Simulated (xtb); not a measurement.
# Run report: MoSF₄ (charge −2), geometry relaxation (part 1 of 2)

- system: MoSF₄, charge −2
- method: GFN-FF, ALPB solvent hexadecane (xtb 6.7.1)

The geometry comes from this level: GFN2-xTB.

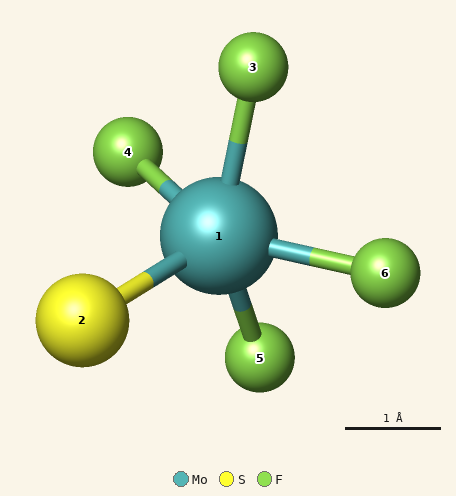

*The starting structure (ball-and-stick view, seen at a tilt; atoms are numbered from 1 in the order of the input). Sticks mark near contacts.*

Bond lengths as drawn: F–Mo 1.91 to 1.92 Å and Mo–S 2.15 Å.

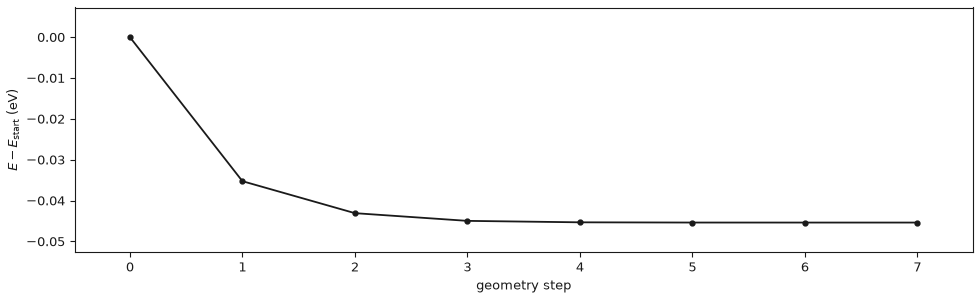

*Progress of the relaxation, step by step (steps are counted from 0).*

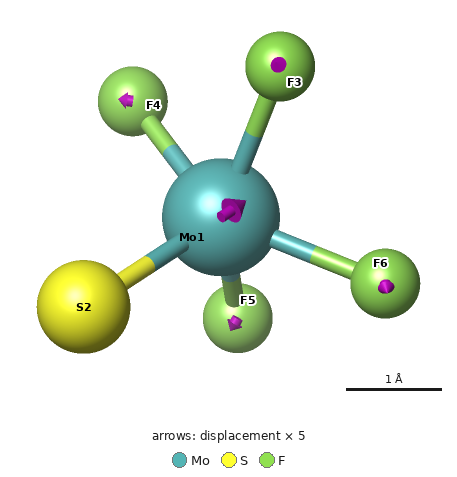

*The starting structure with the displacements as pink arrows, magnified 5 times (ball-and-stick view, seen at a tilt). The two geometries are laid on each other by the best rigid fit.*

The atom that moves furthest after the best rigid fit is Mo1 (0.080 Å). By element the largest moves are Mo 0.080 Å, F 0.032 Å, S 0.003 Å. Among the contacts that change: Mo1–S2 2.152 → 2.235 Å, Mo1–F3 1.916 → 1.910 Å, Mo1–F4 1.915 → 1.910 Å. Among the angles that change: F3–Mo1–F5 143.8° → 149.9°, S2–Mo1–F3 108.1° → 105.1°. The energy falls by 0.045 eV in 7 geometry steps. (Atoms are counted from 1 in the order of the input.)

The input and output of the run follow.

### The input (struc.tmol)
```
$coord
     -0.000850376756     -0.000453534270      0.072036359871  mo
      0.010299007379     -0.015590240528      4.139142719813  s
      3.437581896045      0.027136467150     -1.059267081898  f
     -0.025775864340      3.443024307284     -1.040256437084  f
     -3.440151923575     -0.017347685824     -1.046303560683  f
      0.018916158508     -3.436750416551     -1.065370897280  f
$end
```

### File .CHRG
```
-2
```

### File .UHF
```
0
```

Command:
```bash
xtb struc.tmol --opt vtight --gff --alpb hexadecane > struc.out 2> xtb.err
```

### The program's output
```
* xtb version 6.7.1
   ID    Z sym.   atoms
    1   42 mo     1
    2   16 s      2
    3    9 f      3-6

           -------------------------------------------------
          |                Calculation Setup                |
           -------------------------------------------------

          program call               : xtb struc.tmol --opt vtight --gff --alpb hexadecane
          coordinate file            : struc.tmol
          omp threads                :                     1

          charge from .CHRG file: -2

          ==================== Thresholds ====================
          CN  :   150.00000
          rep :   500.00000
          disp:  2500.00000
          HB1 :   250.00000
          HB2 :   450.00000

          Pauling EN used:
          Z : 9  EN :  3.98
          Z :16  EN :  2.58
          Z :42  EN :  2.16
          electric field strengths (au): 0.000

           -------------------------------------------------
          |           Force Field Initialization            |
           -------------------------------------------------

          distances ...
          ----------------------------------------
          generating topology and atomic info file ...
          pair mat ...
          computing topology distances matrix with Floyd-Warshall algo ...
          making topology EEQ charges ...
          #fragments for EEQ constrain: 1
          ----------------------------------------
          generating topology and atomic info file ...
          pair mat ...
          computing topology distances matrix with Floyd-Warshall algo ...
          making topology EEQ charges ...
          #fragments for EEQ constrain: 1
          rings ...
          # BATM   0
          # H in HB   0

  atom   neighbors  erfCN metchar sp-hybrid imet pi  qest     coordinates
    1  mo      5    3.97   0.00         0    2    0   0.553   -0.000850   -0.000454    0.072036
    2  s       1    0.98   0.00         2    0    0  -0.381    0.010299   -0.015590    4.139143
    3  f       1    0.97   0.00         0    0    0  -0.543    3.437582    0.027136   -1.059267
    4  f       1    0.97   0.00         0    0    0  -0.543   -0.025776    3.443024   -1.040256
    5  f       1    0.97   0.00         0    0    0  -0.543   -3.440152   -0.017348   -1.046304
    6  f       1    0.97   0.00         0    0    0  -0.543    0.018916   -3.436750   -1.065371

          #atoms :   6
          #bonds :   5
          #angl  :   10
          #tors  :   0
          #nmol  :   1
          #optfrag :   1
           -------------------------------------------------
          |                   G F N - F F                   |
          |          A general generic force-field          |
          |                  Version 1.0.3                  |
           -------------------------------------------------
      * Solvation model:               ALPB
        Solvent                        hexadecane
        Parameter file                 internal GFN-FF/ALPB
        Dielectric constant                1.8800E+00
        Reference state                gsolv [1 M gas/solution]
        Free energy shift                  4.3890E-03 Eh       2.7541E+00 kcal/mol
        Temperature                        2.9815E+02 K
        Density                            6.6000E-01 kg/L
        Solvent mass                       8.6180E+01 g/mol
        Interaction kernel             P16
        Born radius scaling (c1)           1.0445E+00
        Born radii integrator          GBOBC
        Born offset                        0.0000E+00 a0       0.0000E+00 AA
        H-bond correction              false
        Ion screening                  false
        Surface tension                    1.0000E-05 Eh       1.5569E+01 dyn/cm
        Grid points                               230 per atom
          Number of HB bonds (bound hydrogen)     0
          Number of HB bonds (unbound hydrogen)   0
          Number of XB bonds                      0

 E+G (total)                   0 d,  0 h,  0 min,  0.000 sec
 distance/D3 list               ...        0 min,  0.000 sec (  0.746%)
 non bonded repulsion           ...        0 min,  0.000 sec (  2.911%)
 dCN                            ...        0 min,  0.000 sec (  2.016%)
 EEQ energy and q               ...        0 min,  0.000 sec ( 10.505%)
 D3                             ...        0 min,  0.000 sec (  4.818%)
 EEQ gradient                   ...        0 min,  0.000 sec ( 19.835%)
 bonds                          ...        0 min,  0.000 sec (  5.794%)
 bend and torsion               ...        0 min,  0.000 sec (  3.854%)
 bonded ATM                     ...        0 min,  0.000 sec (  0.752%)
 HB/XB (incl list setup)        ...        0 min,  0.000 sec ( 11.188%)
 GBSA                           ...        0 min,  0.000 sec ( 48.044%)

         :::::::::::::::::::::::::::::::::::::::::::::::::::::
         ::                     SUMMARY                     ::
         :::::::::::::::::::::::::::::::::::::::::::::::::::::
         :: total energy              -2.931918186976 Eh    ::
         :: total w/o Gsolv           -2.764228684588 Eh    ::
         :: w/o Gsasa/hb/shift        -2.931804240806 Eh    ::
         :: gradient norm              0.024462734232 Eh/a0 ::
         ::.................................................::
         :: bond energy               -0.485375289604 Eh    ::
         :: angle energy               0.011193846561 Eh    ::
         :: torsion energy             0.000000000000 Eh    ::
         :: repulsion energy           0.016772403209 Eh    ::
         :: electrostat energy        -2.303742383542 Eh    ::
         :: dispersion energy         -0.003077261212 Eh    ::
         :: HB energy                  0.000000000000 Eh    ::
         :: XB energy                  0.000000000000 Eh    ::
         :: bonded atm energy          0.000000000000 Eh    ::
         :: external energy            0.000000000000 Eh    ::
         :: -> Gsolv                  -0.167689502388 Eh    ::
         ::    -> Gborn               -0.167575556218 Eh    ::
         ::    -> Gsasa               -0.004502960524 Eh    ::
         ::    -> Ghb                  0.000000000000 Eh    ::
         ::    -> Gshift               0.004389014354 Eh    ::
         :: add. restraining           0.000000000000 Eh    ::
         :: total charge              -2.000000000000 e     ::
         :::::::::::::::::::::::::::::::::::::::::::::::::::::

      -----------------------------------------------------------
     |                   =====================                   |
     |                        A N C O P T                        |
     |                   =====================                   |
     |               Approximate Normal Coordinate               |
     |                Rational Function Optimizer                |
      -----------------------------------------------------------

          ...................................................
          :                      SETUP                      :
          :.................................................:
          :   optimization level         verytight          :
          :   max. optcycles                   200          :
          :   ANC micro-cycles                  20          :
          :   degrees of freedom                12          :
          :.................................................:
          :   RF solver                   davidson          :
          :   write xtbopt.log                true          :
          :   linear?                        false          :
          :   energy convergence         0.1000000E-06 Eh   :
          :   grad. convergence          0.2000000E-03 Eh/α :
          :   maximum RF displ.          1.0000000          :
          :   Hlow (freq-cutoff)         0.1000000E-01      :
          :   Hmax (freq-cutoff)         5.0000000          :
          :   S6 in model hess.         20.0000000          :
          ...................................................

generating ANC from exact Hessian ...
Using GFN-FF Lindh-Hessian
 Shifting diagonal of input Hessian by    0.0000000000000000
 Lowest  eigenvalues of input Hessian
    0.000000    0.000000    0.000000    0.000000    0.000000    0.000000
    0.012113    0.012140    0.021022    0.031026    0.031038    0.036648
    0.056430    0.189292    0.291126    0.511737    0.847373    0.849010
 Highest eigenvalues
    0.056430    0.189292    0.291126    0.511737    0.847373    0.849010

........................................................................
.............................. CYCLE    1 ..............................
........................................................................
     iter. time                 ...        0 min,  0.000 sec
 * total energy  :    -2.9319182 Eh     change        0.0000000E+00 Eh
   gradient norm :     0.0244627 Eh/α   predicted     0.0000000E+00 (   0.00%)
   displ. norm   :     0.0934859 α      lambda       -0.2065259E-02
   maximum displ.:     0.0865713 α      in ANC's #8, #10, #7, ...
```

The xtb run behind this (6 atoms in its input) took 0.02 s (wall time) on one thread of Arm Neoverse V1. The host was shared with other jobs, which can slow a run.
